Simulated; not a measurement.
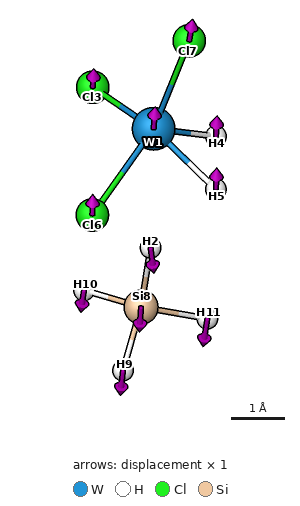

A relaxation of WSiH₆Cl₃ (multiplicity 2). The starting structure is drawn; purple arrows show the displacements, at their true length. The two geometries are superimposed by the best rigid fit.

Style: ball-and-stick. Shown from a free direction.

The run was meant to prepare an end point of a later path (reaction) calculation, from a guessed geometry; whether the relaxed structure still is that end point isn't judged here.

Theory: UHF/def2-SVP.

Input
```yaml
crystal:
  periodic: [false, false, false]
  atoms:
    - { symbol: W, position_ang: [0.208936, -0.207292, -0.584109] }
    - { symbol: H, position_ang: [-0.006476, 0.000336, 2.32487] }
    - { symbol: Cl, position_ang: [2.338393, 0.389467, 0.103548] }
    - { symbol: H, position_ang: [-0.13415, 1.262438, 0.102192] }
    - { symbol: H, position_ang: [-1.261379, 0.133038, 0.102526] }
    - { symbol: Cl, position_ang: [-0.377871, -2.337821, 0.108771] }
    - { symbol: Cl, position_ang: [-0.082957, 0.080016, -2.816041] }
    - { symbol: Si, position_ang: [-0.002817, 0.000214, 3.793866] }
    - { symbol: H, position_ang: [-0.7663, -1.169545, 4.279348] }
    - { symbol: H, position_ang: [1.39363, -0.068873, 4.274904] }
    - { symbol: H, position_ang: [-0.63901, 1.248021, 4.272325] }
magnetization:
  spin_polarized: true
  initial_magnetization: 1
basis:
  gaussian: { orbitals: def2-SVP }
hamiltonian:
  xc: hf
relax:
  f_tol: 0.03
  max_steps: 50
```

Command:
```bash
dft run input.yaml --threads 4 --pin off --max-ram 5120MiB --backend cpu --events-out ev --progress --plain --runs-dir out
```

### What did the optimiser do to the structure, and how much energy did it gain?

The largest move after the best rigid fit is that of H11, 0.73 Å. By element the largest moves are H 0.73 Å, Si 0.63 Å, W 0.56 Å, Cl 0.56 Å. Among the contacts that change: W1–H2 2.924 → 4.124 Å, H2–Si8 1.469 → 1.482 Å, W1–Cl3 2.316 → 2.312 Å. Among the angles between lasting bonds that change: Cl3–W1–Cl6 112.4° → 109.5°, Cl3–W1–Cl7 112.2° → 114.5°, Cl3–W1–H5 129.8° → 127.7°. Over 8 geometry steps the energy falls by 1.51 kcal/mol. Largest force component: 0.29 eV/Å at the start, 0.0087 eV/Å at the end. Cost: 48 s on 4 threads of Arm Neoverse V1, on a shared host, peak memory 0.52 GiB.

Limits of the set-up: the start holds two separate molecules, 2.6 Å apart at their closest, whose relative position is a soft coordinate and is computed without a dispersion correction; Hartree-Fock leaves out electron correlation.
